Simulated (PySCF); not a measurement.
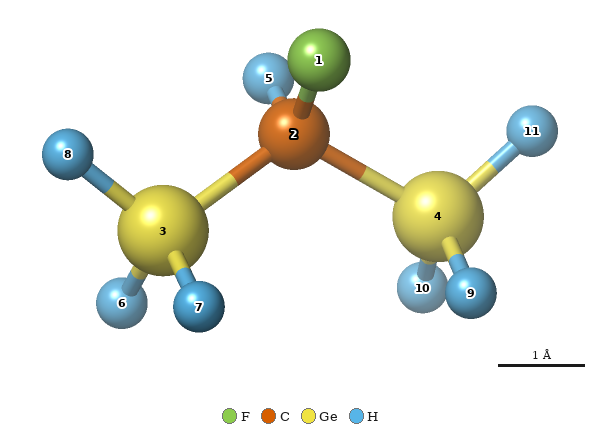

Fig. 1: The input geometry (ball-and-stick view, seen at a tilt; atoms are numbered from 1 in the order of the input). Sticks mark near contacts. Bond lengths as drawn: C–F 1.40 Å, C–Ge 1.98 Å, C–H 1.09 Å and Ge–H 1.49 Å.

## NMR shielding calculation of CH7FGe2

CH7FGe2, SMILES F[CH]([GeH3])[GeH3], computed with GIAO PBE0/pcSseg-1 NMR shielding, non-relativistic, gas phase (PySCF 2.14.0).

The geometry comes from this level: GFN2-xTB. Figures and captions count atoms from 1; the log counts them from 0 in places.

**Log**
```
coarse grid: 42616 points
cycle   1  E = -4294.9032641322  dE = -1.193e+00  |g| = 1.226e+00  |ddm| = 3.093e+00
cycle   2  E = -4294.8459232151  dE =  5.734e-02  |g| = 1.291e+00  |ddm| = 1.097e+00
cycle   3  E = -4294.9931723926  dE = -1.472e-01  |g| = 1.887e-01  |ddm| = 7.421e-01
cycle   4  E = -4294.9977683328  dE = -4.596e-03  |g| = 7.315e-02  |ddm| = 1.204e-01
cycle   5  E = -4294.9984051471  dE = -6.368e-04  |g| = 7.629e-03  |ddm| = 3.753e-02
cycle   6  E = -4294.9984152402  dE = -1.009e-05  |g| = 3.068e-03  |ddm| = 8.951e-03
cycle   7  E = -4294.9984176456  dE = -2.405e-06  |g| = 5.536e-04  |ddm| = 3.279e-03
final grid: 86496 points
cycle   8  E = -4294.9984697496  dE =  8.640e-10  |g| = 6.857e-04  |ddm| = 1.616e-03
cycle   9  E = -4294.9984696570  dE =  9.258e-08  |g| = 9.261e-04  |ddm| = 1.464e-03
cycle  10  E = -4294.9984698667  dE = -2.097e-07  |g| = 8.905e-05  |ddm| = 8.195e-04
cycle  11  E = -4294.9984698679  dE = -1.225e-09  |g| = 1.641e-05  |ddm| = 5.882e-05
cycle  12  E = -4294.9984698680  dE = -4.002e-11  |g| = 2.900e-06  |ddm| = 1.233e-05
```

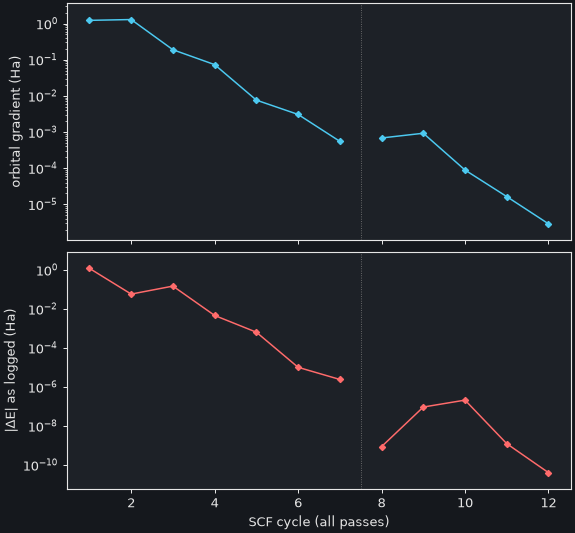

Fig. 2: Convergence of the self-consistent field: orbital gradient and size of the energy change against the SCF cycle. The dotted line marks the change from a coarse to the final integration grid. The first 7 cycles use a coarse grid, the final grid takes over at cycle 8, and the field converges after 12 cycles in all.

```
converged SCF energy = -4294.9984698680

GIAO shielding tensors (ppm)
atom      isotropic    diamagn.    paramagn.     s11        s22        s33       span
  0 F      459.377     475.531     -16.153    415.646    457.691    504.795     89.149
  1 C      102.744     249.426    -146.681     40.605     75.047    192.582    151.978
  2 Ge    1561.075    2755.291   -1194.216   1456.902   1550.215   1676.107    219.205
  3 Ge    1561.207    2755.288   -1194.081   1457.106   1549.904   1676.611    219.506
  4 H       25.906      30.492      -4.587     24.586     25.044     28.087      3.502
  5 H       28.008      28.987      -0.979     21.255     23.160     39.609     18.354
  6 H       27.964      29.102      -1.138     21.169     23.975     38.749     17.579
  7 H       27.750      28.576      -0.826     21.079     22.444     39.727     18.648
  8 H       27.973      29.118      -1.145     21.163     24.001     38.755     17.592
  9 H       28.015      28.995      -0.979     21.261     23.161     39.624     18.363
 10 H       27.759      28.584      -0.825     21.092     22.436     39.748     18.656
```

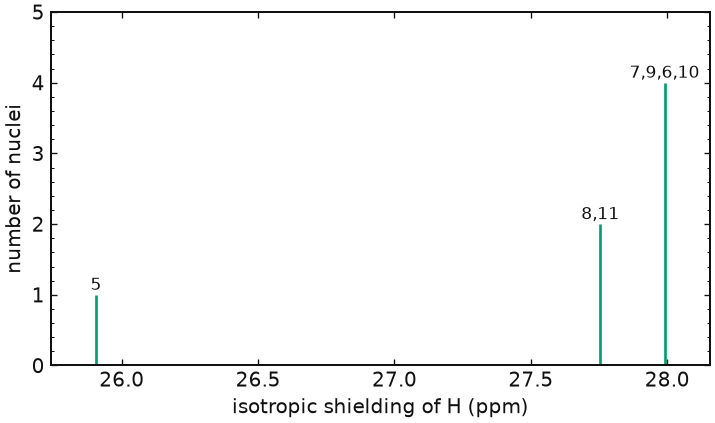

Fig. 3: Isotropic shieldings of the hydrogen nuclei in this fixed geometry, labelled by atom number; shielding grows to the right, so chemical shift grows to the left. The least shielded is H5 (25.9 ppm), the most shielded H10 (28.0 ppm).

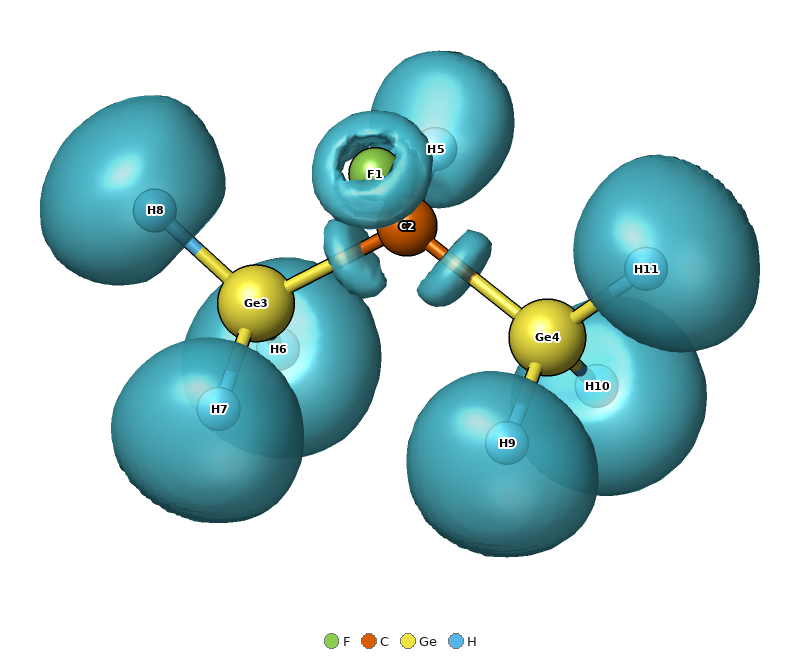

Fig. 4: Isosurface of the ELF at 0.85 (cyan), seen at a tilt. Only the valence region is drawn (cores and ρ < 0.01 e/Å³ removed). Along the contacts the grid gives the following. C–F (1.40 Å): the ELF peaks at about 0.85 between the atoms (a polar covalent bond). C–Ge (1.98 Å): the ELF peaks at about 0.95 in the valence shell of C, 0.7 Å from its nucleus, and is about 0.75 at the midpoint.

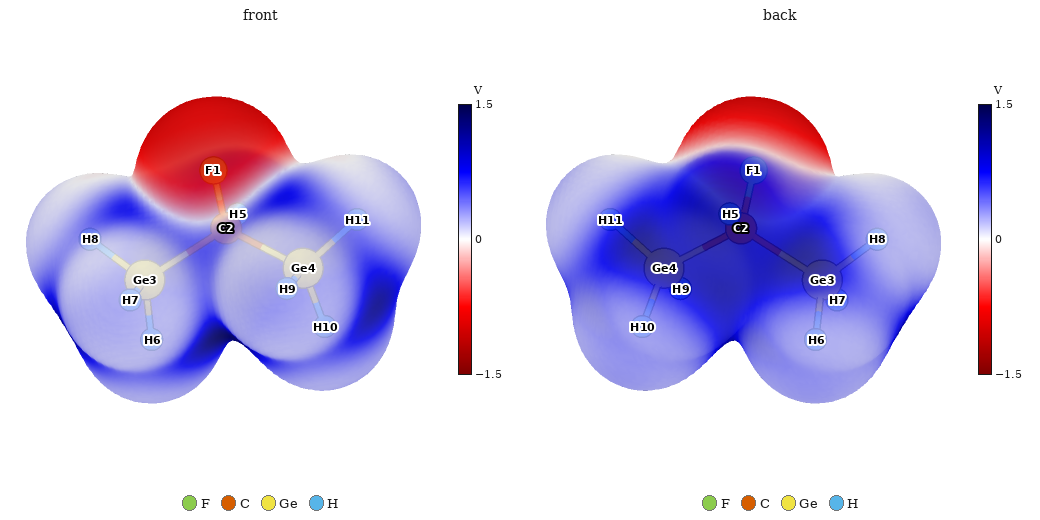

Fig. 5: The electrostatic potential painted on the density surface at 0.002 e/bohr³, seen at a tilt and from behind; the colour scale runs from red (negative) to blue (positive). Its dipole moment is 1.43 D.

The run was set up as follows.

**Input file**
```
{"job": {"kind": "nmr", "xc": "PBE0", "basis": "pcSseg-1"}, "charge": 0, "multiplicity": 1}
F     -0.063928    -1.833037     0.521092
C     -0.093396    -0.702829    -0.304170
Ge     1.690129     0.145914    -0.164942
Ge    -1.631933     0.393714     0.289267
H     -0.259547    -1.082152    -1.317135
H      1.799396     1.276304    -1.137025
H      1.902984     0.668558     1.216713
H      2.741294    -0.874110    -0.463159
H     -1.383021     0.918907     1.663556
H     -1.833831     1.544582    -0.642567
H     -2.862724    -0.453181     0.312407
```

The first line tells a small driver script what to run in PySCF; the rest is the geometry in Å.

Run as:
```bash
OMP_NUM_THREADS=1 python <driver script> task.json out
```

**Results in brief**

```json
{"quantity": "outcome", "value": "converged"}
{"quantity": "total energy", "value": "−4294.998470 hartree"}
{"quantity": "HOMO", "value": "−8.09 eV"}
{"quantity": "LUMO", "value": "0.53 eV"}
{"quantity": "dipole moment", "value": "1.43 D"}
{"quantity": "isotropic shielding, F", "value": "459.4 ppm"}
{"quantity": "isotropic shielding, C", "value": "102.7 ppm"}
{"quantity": "isotropic shielding, Ge", "value": "1561.1 to 1561.2 ppm"}
{"quantity": "isotropic shielding, H", "value": "25.9 to 28.0 ppm"}
{"quantity": "hardware", "value": "1 CPU thread, shared host"}
{"quantity": "wall time", "value": "21 s"}
{"quantity": "peak memory", "value": "0.68 GiB"}
```

**Notes**

Spin–orbit coupling is left out, which matters for the heavy atoms.

Hardware used: one thread of Arm Neoverse V1. The machine was shared with other jobs.
